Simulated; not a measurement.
## hBN bilayer (AA') in a perpendicular field

Aim: how the hBN bilayer (AA') screens a field along its normal, and what the field does to its bands. A positive field points along +c.

Main program and level: unnamed code; plane-wave DFT, PBE-D3(BJ), built-in PAW.

**1. The structure**

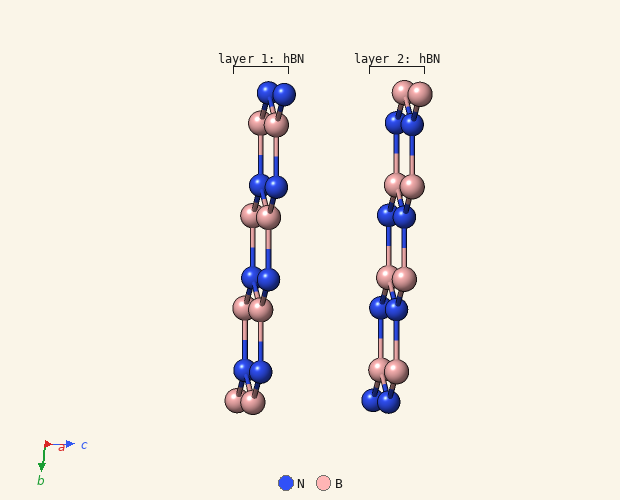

The starting structure, seen from the side, with the c axis across the page (nitrogen blue, boron pink). 2×4×1 cells are drawn.

The cell holds 4 atoms: 2 N and 2 B. Cell: a = 2.512 Å, b = 2.512 Å, c = 37.400 Å, α = 90.0°, β = 90.0°, γ = 120.0°. Regions: layer 1: hBN, 2 atoms (1 N and 1 B); layer 2: hBN, 2 atoms (1 N and 1 B). Vacuum lies along c.

**2. Relaxing the slab**

The starting cell is a guess, so the in-plane lattice and the atoms are relaxed first, with the slab cut off from its images along the normal.

Input file input.yaml:

```yaml
crystal:
  lattice:
    - [2.512, 0.0, 0.0]
    - [-1.256, 2.1754558143, 0.0]
    - [0.0, 0.0, 37.3999999994]
  atoms:
    - { symbol: "N", position: [0.6666666667, 0.3333333333, 0.4572192513] }
    - { symbol: B, position: [0.3333333333, 0.6666666667, 0.4572192513] }
    - { symbol: "N", position: [0.3333333333, 0.6666666667, 0.5427807487] }
    - { symbol: B, position: [0.6666666667, 0.3333333333, 0.5427807487] }
  periodic: [true, true, false]
kpoints:
  mp_grid: { grid: [18, 18, 1] }
hamiltonian:
  xc: pbe
  dispersion: d3bj
scf:
  occupations: { method: fermi_dirac, width: 0.05 }
  convergence: { dr2_threshold: 1.0e-09 }
relax:
  f_tol: 0.004
  max_steps: 90
  cell: {}
output:
  write_potential: true
  write_density: true
  volumetric_format: npy
```

Launch:

```sh
$ dft run input.yaml --threads 2 --pin off --max-ram 4096MiB --backend cpu --events-out ev --progress --plain --runs-dir out
```

Numbers of over 12 decimals in the logs are rounded to 6 here.

The program printed:

```text
Warning: relax.cell: scf.convergence.dr2_threshold = 1e-9 eV is looser than the 2.29568411292e-10 eV advised for a relaxation that steers and ends on the stress (1e-10 eV for each atom of the cell: 4, times the square of relax.cell.stress_2d_tol = 0.05 N/m over 13.2 Å (the atoms' height at the walk's start and 5 Å past either face), 3.788e-2 GPa, over a crystal's default 0.05). What an SCF threshold leaves in a stress goes as its square root, and in the free energy as the threshold itself, and one threshold admits the most on a small cell: [figures from the program's tests cut] Set scf.convergence.dr2_threshold to 2.29568411292e-10 eV or tighter. [rest of the remark cut]
Engine: dft, aarch64-unknown-linux-gnu
Pseudopotentials: kind: paw
Pseudopotential: N, paw, valence charge 5, recommended cutoff 420 eV (normal), N.paw
Pseudopotential: B, paw, valence charge 3, recommended cutoff 420 eV (normal), B.paw
Functional definition: PBE
  parameter kappa = 0.804
  parameter beta = 0.066725
  exchange = pbe_x(kappa = kappa, mu = beta*pi^2/3)
  correlation = pbe_c(beta = beta)
Crystal: 4 atoms, lattice volume = 204.381 Å³
Basis set: ecut = 420 eV, 3983 PW (Γ), exchange–correlation on 36×36×500 points (8 copies of the dense FFT grid, shifted against one another)
Bands: 12, of which v1, the nominal top of the filled ones, is band 8 counted from 1 (7 counted from 0)
Symmetry: 12 space group operations
Space group: P-3m1 (ITA 164), of the structure as read, at distance tolerance 5.9e-5 Å
k-points: 37 of 324
Non-local potential: N, projectors of the file, l = 0: 2, l = 1: 2, l = 2: 1
Non-local potential: B, projectors of the file, l = 0: 2, l = 1: 2, l = 2: 1
PAW form: soft (Blöchl's): semilocal exchange-correlation on the pseudo side does not see the compensation charge
PAW one-centre angular grid: N, 110 points (default); XC on 64 Gauss nodes
PAW one-centre angular grid: B, 110 points (default); XC on 64 Gauss nodes
Initial density: superposition of atomic densities (neutral atoms: chi_scale 0, normalization atom), corrected by the library's trained network
Initial wavefunctions: pseudopotential atomic-orbital guess
Functional: x = pbe(κ = 0.804, μ = 0.219515), c = pbe(β = 0.066725)
SCF iter   1: F=—  HF=-1085.249381 eV  |F-HF|=—  |Δ(HF+E_count)|=         —  Δρ=1.03e-3  dr2=1.32e-3  ethr=1.77e-3  ⟨swp⟩=9.9  Hψ=4130  notcnv=0
preconditioner: auto → Resta (q_TF=auto, 1.784 Å⁻¹)  ε∞=1.5  [insulator: Δε(μ)=4.428 eV  Ē_g=14.641 eV  σ=0.050 eV  W_gap=1.00  n_scr=20 (ndim 8)  ℏωp=10.4 eV  f_vac=0.804  D(μ)=0.00/eV (n_scr^D=0)  ε∞_Penn≈1.5  vacuum switching on, ρ_ref=1.6e-2 e/Å³]
SCF iter   2: F=—  HF=-1085.251057 eV  |F-HF|=—  |Δ(HF+E_count)|=   1.68e-3  Δρ=5.14e-4  dr2=2.00e-4  ethr=8.22e-6  ⟨swp⟩=3.4  Hψ=1481  notcnv=0
SCF iter   3: F=—  HF=-1085.251435 eV  |F-HF|=—  |Δ(HF+E_count)|=   3.78e-4  Δρ=2.18e-4  dr2=3.35e-5  ethr=1.25e-6  ⟨swp⟩=2.9  Hψ=869  notcnv=0
SCF iter   4: F=—  HF=-1085.251551 eV  |F-HF|=—  |Δ(HF+E_count)|=   1.16e-4  Δρ=2.27e-5  dr2=7.77e-7  ethr=2.10e-7  ⟨swp⟩=3.0  Hψ=995  notcnv=0
SCF iter   5: F=—  HF=-1085.251520 eV  |F-HF|=—  |Δ(HF+E_count)|=   3.12e-5  Δρ=8.73e-6  dr2=1.11e-7  ethr=4.86e-9  ⟨swp⟩=2.7  Hψ=881  notcnv=0
SCF iter   6: F=—  HF=-1085.251520 eV  |F-HF|=—  |Δ(HF+E_count)|=   1.32e-7  Δρ=2.41e-6  dr2=1.18e-8  ethr=6.94e-10  ⟨swp⟩=2.7  Hψ=821  notcnv=0
SCF iter   7: F=-1085.251520 eV  HF=-1085.251520 eV  |F-HF|=1.39e-9  |Δ(HF+E_count)|=   3.98e-8  Δρ=7.05e-7  dr2=7.69e-10  ethr=6.25e-12  ⟨swp⟩=8.6  Hψ=3502  notcnv=0
SCF 1 converged in 7 iterations: F = -1085.251520 eV  dr2 = 7.69e-10
  greatest PAW one-centre occupation: 0.796 electrons in one spin orbital (limit 2), on the N atom at site 2 (counted from 0), in its partial waves of l = 0
relax step   1: F+E_penalty+E_count = -1085.25151981 eV  Δ(F+E_penalty+E_count) = +0.000e0 eV  max|allowed force component| = 6.010e-2 eV/Å  Δτ_max = 0.0000 Å  P = -1.218 N/m  Ω = 204.381 Å³  fix = [c, alpha, beta]  reactions: c -0.000 N/m  (7 SCF iters, accepted)
Crystal: 4 atoms, lattice volume = 203.963 Å³
Initial density: handed on by an earlier stage of this run
Initial wavefunctions: those handed on with the density
SCF iter   1: F=—  HF=-1085.586925 eV  |F-HF|=—  |Δ(HF+E_count)|=         —  Δρ=2.32e-2  dr2=1.23e0  ethr=3.10e-3  ⟨swp⟩=8.6  Hψ=3517  notcnv=0
preconditioner: auto → Resta (q_TF=auto, 1.785 Å⁻¹)  ε∞=1.5  [insulator: Δε(μ)=4.635 eV  Ē_g=14.797 eV  σ=0.050 eV  W_gap=1.00  n_scr=20 (ndim 8)  ℏωp=10.4 eV  f_vac=0.789  D(μ)=0.00/eV (n_scr^D=0)  ε∞_Penn≈1.5  vacuum switching on, ρ_ref=1.6e-2 e/Å³]
SCF iter   2: F=—  HF=-1085.261230 eV  |F-HF|=—  |Δ(HF+E_count)|=   3.26e-1  Δρ=7.95e-3  dr2=1.01e-1  ethr=3.10e-3  ⟨swp⟩=4.3  Hψ=1386  notcnv=0
SCF iter   3: F=—  HF=-1085.249198 eV  |F-HF|=—  |Δ(HF+E_count)|=   1.20e-2  Δρ=4.19e-3  dr2=1.87e-2  ethr=6.33e-4  ⟨swp⟩=4.6  Hψ=1084  notcnv=0
SCF iter   4: F=—  HF=-1085.251202 eV  |F-HF|=—  |Δ(HF+E_count)|=   2.00e-3  Δρ=4.65e-4  dr2=3.47e-4  ethr=1.17e-4  ⟨swp⟩=3.6  Hψ=1064  notcnv=0
SCF iter   5: F=—  HF=-1085.251254 eV  |F-HF|=—  |Δ(HF+E_count)|=   5.22e-5  Δρ=1.43e-4  dr2=1.23e-4  ethr=2.17e-6  ⟨swp⟩=3.2  Hψ=1009  notcnv=0
SCF iter   6: F=—  HF=-1085.251219 eV  |F-HF|=—  |Δ(HF+E_count)|=   3.52e-5  Δρ=5.49e-5  dr2=1.28e-5  ethr=7.66e-7  ⟨swp⟩=2.8  Hψ=674  notcnv=0
SCF iter   7: F=—  HF=-1085.251147 eV  |F-HF|=—  |Δ(HF+E_count)|=   7.15e-5  Δρ=1.04e-5  dr2=4.54e-7  ethr=7.99e-8  ⟨swp⟩=2.8  Hψ=922  notcnv=0
SCF iter   8: F=—  HF=-1085.251108 eV  |F-HF|=—  |Δ(HF+E_count)|=   3.94e-5  Δρ=1.68e-6  dr2=4.70e-9  ethr=2.84e-9  ⟨swp⟩=2.7  Hψ=806  notcnv=0
SCF iter   9: F=-1085.251108 eV  HF=-1085.251108 eV  |F-HF|=5.80e-10  |Δ(HF+E_count)|=   7.03e-9  Δρ=7.02e-7  dr2=7.57e-10  ethr=6.25e-12  ⟨swp⟩=10.9  Hψ=3228  notcnv=0
SCF 2 converged in 9 iterations: F = -1085.251108 eV  dr2 = 7.57e-10
relax step   2: F+E_penalty+E_count = -1085.25110805 eV  Δ(F+E_penalty+E_count) = +4.118e-4 eV  max|allowed force component| = 5.312e-2 eV/Å  Δτ_max = 0.1939 Å  P = -0.419 N/m  Ω = 203.963 Å³  energy of the carried Pulay correction = +2.604e-4 eV  fix = [c, alpha, beta]  (9 SCF iters, rejected (line search))
Crystal: 4 atoms, lattice volume = 201.370 Å³
Basis set: ecut = 420 eV, 3839 PW (Γ), exchange–correlation on 36×36×500 points (8 copies of the dense FFT grid, shifted against one another)
SCF iter   1: F=—  HF=-1085.520004 eV  |F-HF|=—  |Δ(HF+E_count)|=         —  Δρ=2.14e-2  dr2=1.01e0  ethr=3.10e-3  ⟨swp⟩=9.1  Hψ=3637  notcnv=0
preconditioner: auto → Resta (q_TF=auto, 1.789 Å⁻¹)  ε∞=1.5  [insulator: Δε(μ)=4.496 eV  Ē_g=15.164 eV  σ=0.050 eV  W_gap=1.00  n_scr=20 (ndim 8)  ℏωp=10.5 eV  f_vac=0.814  D(μ)=0.00/eV (n_scr^D=0)  ε∞_Penn≈1.5  vacuum switching on, ρ_ref=1.7e-2 e/Å³]
SCF iter   2: F=—  HF=-1085.256671 eV  |F-HF|=—  |Δ(HF+E_count)|=   2.63e-1  Δρ=7.42e-3  dr2=8.76e-2  ethr=3.10e-3  ⟨swp⟩=4.0  Hψ=1360  notcnv=0
SCF iter   3: F=—  HF=-1085.246499 eV  |F-HF|=—  |Δ(HF+E_count)|=   1.02e-2  Δρ=3.90e-3  dr2=1.55e-2  ethr=5.48e-4  ⟨swp⟩=4.1  Hψ=1102  notcnv=0
SCF iter   4: F=—  HF=-1085.247300 eV  |F-HF|=—  |Δ(HF+E_count)|=   8.02e-4  Δρ=3.96e-4  dr2=1.56e-4  ethr=9.70e-5  ⟨swp⟩=3.5  Hψ=1033  notcnv=0
SCF iter   5: F=—  HF=-1085.247359 eV  |F-HF|=—  |Δ(HF+E_count)|=   5.87e-5  Δρ=1.92e-4  dr2=6.82e-5  ethr=9.75e-7  ⟨swp⟩=3.2  Hψ=967  notcnv=0
SCF iter   6: F=—  HF=-1085.247297 eV  |F-HF|=—  |Δ(HF+E_count)|=   6.23e-5  Δρ=3.45e-5  dr2=2.31e-6  ethr=4.26e-7  ⟨swp⟩=2.2  Hψ=764  notcnv=0
SCF iter   7: F=—  HF=-1085.247295 eV  |F-HF|=—  |Δ(HF+E_count)|=   2.02e-6  Δρ=8.97e-6  dr2=9.06e-8  ethr=1.45e-8  ⟨swp⟩=3.2  Hψ=971  notcnv=0
SCF iter   8: F=—  HF=-1085.247263 eV  |F-HF|=—  |Δ(HF+E_count)|=   3.19e-5  Δρ=1.39e-6  dr2=2.78e-9  ethr=5.66e-10  ⟨swp⟩=2.8  Hψ=838  notcnv=0
SCF iter   9: F=-1085.247263 eV  HF=-1085.247263 eV  |F-HF|=2.86e-11  |Δ(HF+E_count)|=   2.54e-9  Δρ=2.01e-7  dr2=7.49e-11  ethr=6.25e-12  ⟨swp⟩=10.5  Hψ=3090  notcnv=0
SCF 3 converged in 9 iterations: F = -1085.247263 eV  dr2 = 7.49e-11
  greatest PAW one-centre occupation: 0.799 electrons in one spin orbital (limit 2), on the N atom at site 2 (counted from 0), in its partial waves of l = 0
relax step   3: F+E_penalty+E_count = -1085.24726284 eV  Δ(F+E_penalty+E_count) = +4.257e-3 eV  max|allowed force component| = 1.087e-1 eV/Å  Δτ_max = 0.0227 Å  P = +4.239 N/m  Ω = 201.370 Å³  energy of the carried Pulay correction = +1.887e-3 eV  fix = [c, alpha, beta]  (9 SCF iters, rejected (line search))
[...]
relax step   4: F+E_penalty+E_count = -1085.25393361 eV  Δ(F+E_penalty+E_count) = -2.414e-3 eV  max|allowed force component| = 2.412e-2 eV/Å  Δτ_max = 0.0144 Å  P = -0.275 N/m  Ω = 203.845 Å³  energy of the carried Pulay correction = +3.339e-4 eV  fix = [c, alpha, beta]  reactions: c -0.000 N/m  (7 SCF iters, accepted)
[...]
relax step   5: F+E_penalty+E_count = -1085.25642821 eV  Δ(F+E_penalty+E_count) = -2.495e-3 eV  max|allowed force component| = 7.177e-3 eV/Å  Δτ_max = 0.0447 Å  P = -0.005 N/m  Ω = 203.700 Å³  energy of the carried Pulay correction = +4.247e-4 eV  fix = [c, alpha, beta]  reactions: c -0.000 N/m  (8 SCF iters, accepted)
[...]
relax step   6: F+E_penalty+E_count = -1085.25662465 eV  Δ(F+E_penalty+E_count) = -1.964e-4 eV  max|allowed force component| = 2.248e-3 eV/Å  Δτ_max = 0.0153 Å  P = -0.016 N/m  Ω = 203.709 Å³  energy of the carried Pulay correction = +4.190e-4 eV  fix = [c, alpha, beta]  reactions: c -0.000 N/m  (8 SCF iters, accepted)
Initial wavefunctions: pseudopotential atomic-orbital guess (no wavefunctions were taken with the density)
iter 1 solved again at ethr=1.59e-7 eV; its pass at ethr=3.10e-3 eV (dr2=2.54e-5 eV) is discarded
SCF iter   1: F=—  HF=-1085.256297 eV  |F-HF|=—  |Δ(HF+E_count)|=         —  Δρ=8.25e-6  dr2=1.80e-8  ethr=1.59e-7  ⟨swp⟩=5.6  Hψ=6341  notcnv=0
preconditioner: auto → Resta (q_TF=auto, 1.785 Å⁻¹)  ε∞=1.5  [insulator: Δε(μ)=4.507 eV  Ē_g=14.755 eV  σ=0.050 eV  W_gap=1.00  n_scr=20 (ndim 8)  ℏωp=10.4 eV  f_vac=0.801  D(μ)=0.00/eV (n_scr^D=0)  ε∞_Penn≈1.5  vacuum switching on, ρ_ref=1.6e-2 e/Å³]
SCF iter   2: F=—  HF=-1085.256231 eV  |F-HF|=—  |Δ(HF+E_count)|=   6.63e-5  Δρ=4.07e-6  dr2=4.35e-9  ethr=1.13e-10  ⟨swp⟩=3.8  Hψ=1081  notcnv=0
SCF iter   3: F=-1085.256231 eV  HF=-1085.256231 eV  |F-HF|=8.39e-11  |Δ(HF+E_count)|=   1.44e-8  Δρ=1.08e-6  dr2=8.47e-10  ethr=6.25e-12  ⟨swp⟩=13.6  Hψ=4159  notcnv=0
SCF 7 converged in 3 iterations: F = -1085.256231 eV  dr2 = 8.47e-10
relax step   7: F+E_penalty+E_count = -1085.25623102 eV  Δ(F+E_penalty+E_count) = +3.936e-4 eV  max|allowed force component| = 2.247e-3 eV/Å  Δτ_max = 0.0000 Å  P = -0.031 N/m  Ω = 203.709 Å³  fix = [c, alpha, beta]  reactions: c -0.000 N/m  stress off target by 3.08e-2 N/m on what of the cell is left free  SCF on the basis re-selected at this cell (its energy is not comparable with the rows above)  (3 SCF iters)
basis re-selected at this cell: Δ(F+E_penalty+E_count) = +3.936e-4 eV, ΔP = -0.014 N/m vs the last step (what re-selecting the basis moved, of the pressure what is left beyond the Pulay correction that the steps carried, after the strain that the cell walked since its last selection, with what the two solves' SCF thresholds leave and, on support functions, any second-order correction that the steps lacked; it is no m [...]
WARN: The output density's exchange-correlation potential varies sharply where the density is thin. Do not read a vacuum level from v_tot or v_xc, or from such a field of the output density. On a cell that repeats whose density bears no net charge and no dipole along the vacuum's axis use v_es (v_loc + v_h of the components); under efield.dipole_correction with no amplitude use v_es + v_field, which holds any externa [...]
SCF converged after 3 iterations
Free energy (F): -1085.256231 eV
Harris-Foulkes:  -1085.256231 eV  (|F-HF|=8.39e-11)
Internal energy: -1085.256231 eV  (E = F + TS)
E sigma→0 (E₀):  -1085.256231 eV
Fermi energy:    -3.595398 eV
--- Per-component energies (eV) ---
  E_band       = -207.422890
  E_kinetic    = 366.220312
  E_local      = -31989.980749  (includes V_loc(G=0)·N_el)
  E_nonlocal   = 115.539502
  E_hartree    = 15787.471568
  E_xc         = -184.220321
  E_vxc        = -228.522185  (∫ρ·V_xc dr)
  E_paw        = -413.581621  (= ΣΔE_a)
  E_vpaw       = -45.624368  (= ΣTr[D̂ρ^β])
  E_aug_tail   = 0.000202  (compensation charges beyond the density's cutoff)
  E_ewald      = 15233.716844
  E_disp       = -0.421968  (pairwise vdW)
  E_smearing   = -0.000000  (= −TS)
  E_closure    = 0.000000  (closes the sum)
  Σ components = -1085.256231   (vs F -1085.256231, Δ=0.00e0)
--- Forces (eV/Å), atoms counted from 1 ---
  atom   1  N     -0.00000000     0.00000000    -0.00224696
  atom   2  B     -0.00000000    -0.00000000    -0.00003936
  atom   3  N     -0.00000000    -0.00000000     0.00224696
  atom   4  B     -0.00000000     0.00000000     0.00003936
  max |Σ_I F_I| component: 1.67e-16 eV/Å
--- 2D stress c σ (N/m, compression-positive) ---
       -0.030777      -0.000000       0.000000
       -0.000000      -0.030777      -0.000000
        0.000000      -0.000000      -0.000000
  P = ½ c Tr σ = -0.0308 N/m
--- Band table (eV; the first three rows and the last of 37) ---
  k-point 0: bands = [... 4 lower, -7.1879, -7.1879, -7.1714, -7.1714, -1.0354 (-1.0354°), -0.5577 (-0.5579°), 0.1820, 0.2568]
  k-point 1: bands = [... 4 lower, -7.4421, -7.4268, -7.3064, -7.2886, -0.9311 (-0.9311°), -0.4617 (-0.4618°), 0.2811, 0.3548]
  k-point 2: bands = [... 4 lower, -8.1432, -8.1291, -7.6283, -7.6080, -0.6282 (-0.6283°), -0.1772 (-0.1774°), 0.5769, 0.6483]
  k-point 36: bands = [... 4 lower, -12.9989, -12.9989, -5.8670, -5.8670, -1.1406, -1.1406, 5.6028, 7.3996]
  ° read free of the cell's end (the report's vacuum.weakly_bound_levels)
--- Relaxed structure (6 steps of the walk, 4 accepted, 1 SCFs on fresh bases) ---
  F+E_penalty+E_count = -1085.25623102 eV   max|allowed force component| = 2.247e-3 eV/Å   (the final SCF, on the basis selected at the relaxed cell)
  cell:  # Å, volume = 203.7090 Å³
    - [2.507864, 0.0, 0]
    - [-1.253932, 2.171874, 0]
    - [0, 0, 37.3999999994]
  atoms:
    - { symbol: N, position: [0.666667, 0.333333, 0.455241] }
    - { symbol: B, position: [0.333333, 0.666667, 0.455281] }
    - { symbol: N, position: [0.333333, 0.666667, 0.544759] }
    - { symbol: B, position: [0.666667, 0.333333, 0.544719] }
```

Run time: 35 s. Hardware: 2 threads of Arm Neoverse N1, shared host; peak memory 0.46 GiB; 69 s of CPU time.

Step by step:

| step | energy less that of the first step (eV) | largest force component (eV/Å) | volume (Å³) |
| --- | --- | --- | --- |
| 1 | 0.0000 | 0.0601 | 204.38 |
| 2 | 0.0004 | 0.0531 | 203.96 |
| 3 | 0.0043 | 0.1087 | 201.37 |
| 4 | -0.0024 | 0.0241 | 203.85 |
| 5 | -0.0049 | 0.0072 | 203.70 |
| 6 | -0.0051 | 0.0022 | 203.71 |
| 7* | -0.0047 | 0.0022 | 203.71 |

Relaxation steps marked * repeat the geometry before them on a plane-wave basis chosen anew for their cell, so energy and pressure can jump there. Relaxation steps 2, 3 were tried and not accepted.

The run keeps the 12 symmetry operations that it works with, so distortions that break them were not tested.

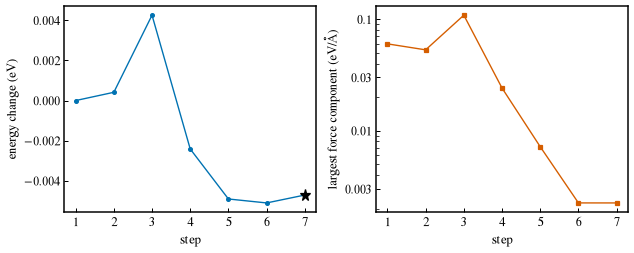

Energy and largest force along the relaxation. Stars mark steps on a basis chosen anew.

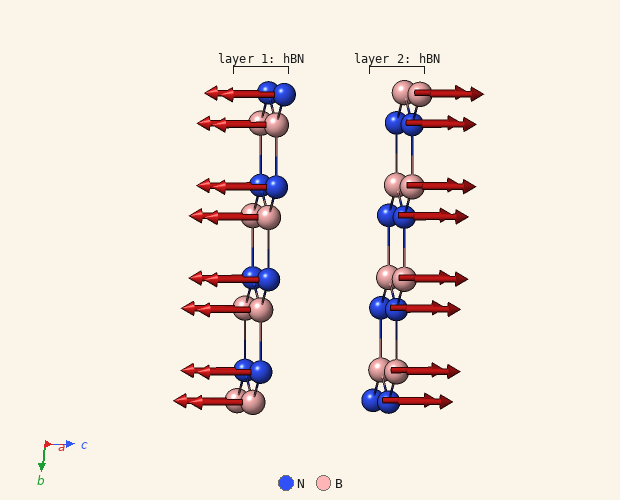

Displacements in the relaxation, exaggerated, measured against the changing cell; the longest in the cell stands for 0.07 Å. 2×4×1 cells are drawn.

```
cell as run  before  after  change
      a (Å)   2.512  2.508  -0.2 %
      b (Å)   2.512  2.508  -0.2 %
```

The atoms that moved most (Å, along periodic axes as changes of fractional coordinates times the final cell, across vacuum about the mean position):

```csv
atom,dx,dy,dz,length
N3,0.000,0.000,0.074,0.074
N1,0.000,0.000,-0.074,0.074
B2,0.000,0.000,-0.072,0.072
B4,0.000,0.000,0.072,0.072
```

Final coordinates:

```cif
data_structure
_symmetry_space_group_name_H-M 'P 1'
_symmetry_Int_Tables_number 1
_cell_length_a 2.5079
_cell_length_b 2.5079
_cell_length_c 37.4000
_cell_angle_alpha 90.000
_cell_angle_beta 90.000
_cell_angle_gamma 120.000
_cell_volume 203.71
loop_
_atom_site_label
_atom_site_type_symbol
_atom_site_fract_x
_atom_site_fract_y
_atom_site_fract_z
_atom_site_occupancy
N1 N 0.66667 0.33333 0.45524 1
B2 B 0.33333 0.66667 0.45528 1
N3 N 0.33333 0.66667 0.54476 1
B4 B 0.66667 0.33333 0.54472 1
```

Numbers from this step:

* gap on the k-mesh: 4.507 eV

The lattice constant a goes from 2.512 to 2.508 Å.

(Continued in part 2 of 3.)

[Logs are printed without paths, hosts, clocks, repeated set-up lines and the standing remarks that a program may print on its own settings, such as how far it seeks lower states.]

[Hosts, paths, dates, database ids (printed as entryN), source tags and the programs' standing remarks are cut or masked in the printed files.]

[Maps of the electrostatic potential energy from the program leave out the sawtooth potential of an applied field or a dipole correction, so their vacuum need not be flat; planar profiles and work functions include it.]
